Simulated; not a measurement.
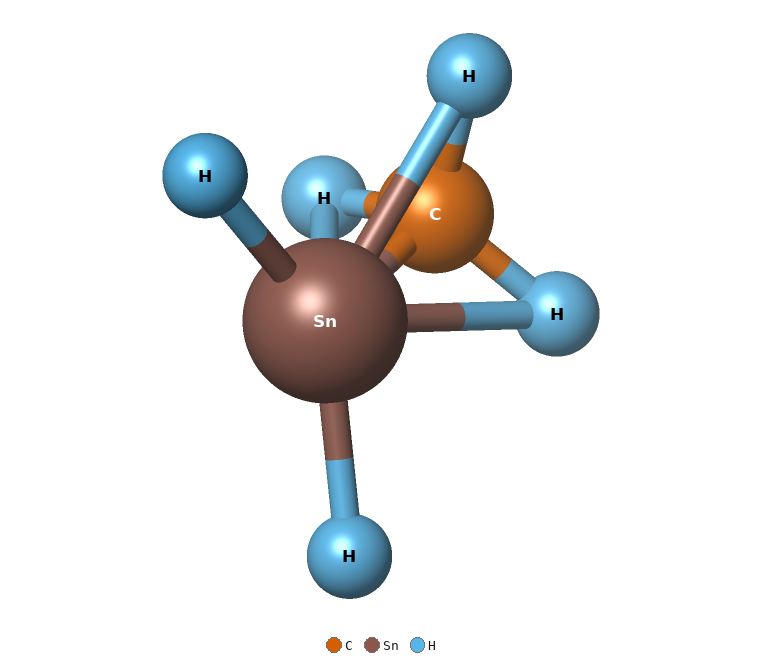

Starting geometry of the run.

Input:

```yaml
crystal:
  periodic: [false, false, false]
  atoms:
    - {symbol: C, position_ang: [-0.454577, -0.404564, -0.351582]}
    - {symbol: Sn, position_ang: [0.497219, 0.461982, 0.361366]}
    - {symbol: H, position_ang: [-0.576942, -1.271445, 0.398258]}
    - {symbol: H, position_ang: [-1.375163, 0.255695, -0.455189]}
    - {symbol: H, position_ang: [0.109123, -0.681904, -1.299582]}
    - {symbol: H, position_ang: [-0.286036, 1.554793, 1.363823]}
    - {symbol: H, position_ang: [2.086376, 0.085442, -0.017095]}
basis:
  gaussian: {orbitals: def2-SVP}
total_charge: 1
hamiltonian: {xc: pbe, dispersion: d4}
relax: {f_tol: 0.03, max_steps: 250}
```

Command:

```sh
dft run in.yaml --threads 2 --pin off --events-out ev --progress --plain --max-ram 4352MiB
```

What the program printed (its end):

```
mean field -6938.67357020 eV, -254.9915505029 hartree, gradient 1.7e-5 eV, S^2 0.000000; 1 other end points of the search recorded, 0 dependent functions left out
the calculation of the forces begins
reference -6938.67360615 eV, -254.9915518243 hartree; 16, 16 occupied and 49, 49 virtual orbitals, 739 factors
Total energy: -6938.75025873 eV, -254.9943687546 hartree
Atom 0 at    -0.658764    -0.587662    -0.507227 Å, force     0.002559    -0.003319     0.007989 eV/Å
Atom 1 at     0.718728     0.663278     0.527020 Å, force    -0.008992    -0.015495     0.001972 eV/Å
Atom 2 at    -0.843568    -1.468106     0.147349 Å, force     0.004435     0.004727     0.002342 eV/Å
Atom 3 at    -1.608621    -0.041539    -0.663102 Å, force    -0.002232     0.006540    -0.001568 eV/Å
Atom 4 at    -0.209244    -0.925750    -1.460153 Å, force     0.004062     0.002470    -0.005067 eV/Å
Atom 5 at     0.184238     1.871009     1.627227 Å, force     0.001668     0.001593    -0.003728 eV/Å
Atom 6 at     2.417232     0.488769     0.328885 Å, force    -0.001501     0.003484    -0.001940 eV/Å
Dipole moment:    -0.081352    -0.080628    -0.053053 e Å
```

Cost: the run behind this (7 atoms in its input) took 6 s of wall time on 2 threads of Arm Neoverse V2. The host was shared, so the time is rough. The program was a development build.
